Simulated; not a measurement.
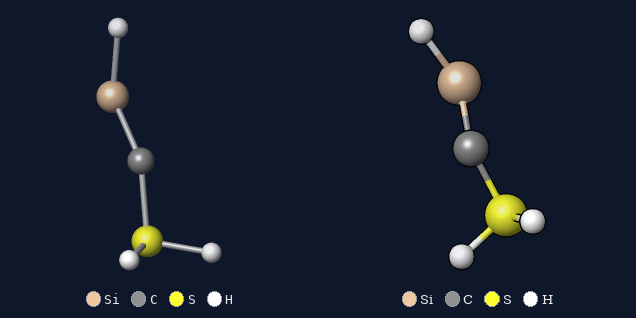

Two views of one molecule.

State: charge +1, singlet. Computed geometry: PBE0-D4/def2-TZVP optimisation. No frequency run is at hand to confirm it as a minimum.

> Count the atoms of each element.

CH3SSi(+), 6 atoms: 1 carbon, 3 hydrogen, 1 sulfur and 1 silicon.

> How many atoms are distinct by symmetry?

5: 1 Si, 1 C, 1 S, 2 H, 1 H.

> What is the point group of this geometry?

Cs.

> Count the bonded pairs by element.

2 S–H, 1 C–Si, 1 C–S, 1 Si–H. Sticks follow a distance rule.

Time and hardware: the PBE0-D4/def2-TZVP run behind this (6 atoms in its input) took 13 s of wall time on 2 threads of Arm Neoverse V2. The host was shared, so the time is rough. The program was a development build.
